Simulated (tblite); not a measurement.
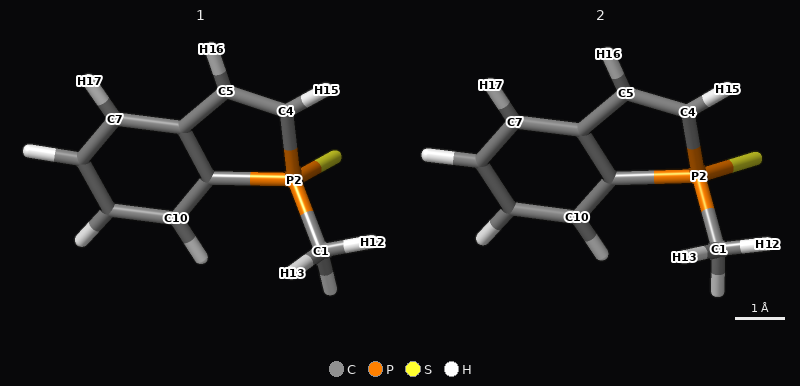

Two geometries of C9H9PS, drawn at one scale. One is the start of a relaxation, the other its converged end. Style: stick. Shown at a tilt.

Level of theory: tblite 0.8.0, GFN2-xTB geometry optimisation, gas phase. 

Which one is relaxed?

Structure 2 is the relaxed one. The S atom moves most after the best rigid fit: 0.48 Å. By element the largest moves are S 0.48 Å, H 0.37 Å, P 0.19 Å, C 0.10 Å. Some distances before and after: P–S 1.726 → 1.940 Å, C–P 1.750 → 1.839 Å, C–H 1.136 → 1.090 Å, C–C 1.419 → 1.454 Å. Bond angles that change, for instance: S–P–C 106.4° → 117.9°, C–P–C 115.2° → 106.6°, S–P–C 109.6° → 117.2°. Over 64 geometry steps the energy falls by 40.2 kcal/mol.

Timing: the GFN2-xTB geometry optimisation behind this (20 atoms in its input) took 0.67 s of wall time on one thread of Arm Neoverse V1, with a peak memory of 0.18 GiB. The host was shared with other jobs, which can slow a run.
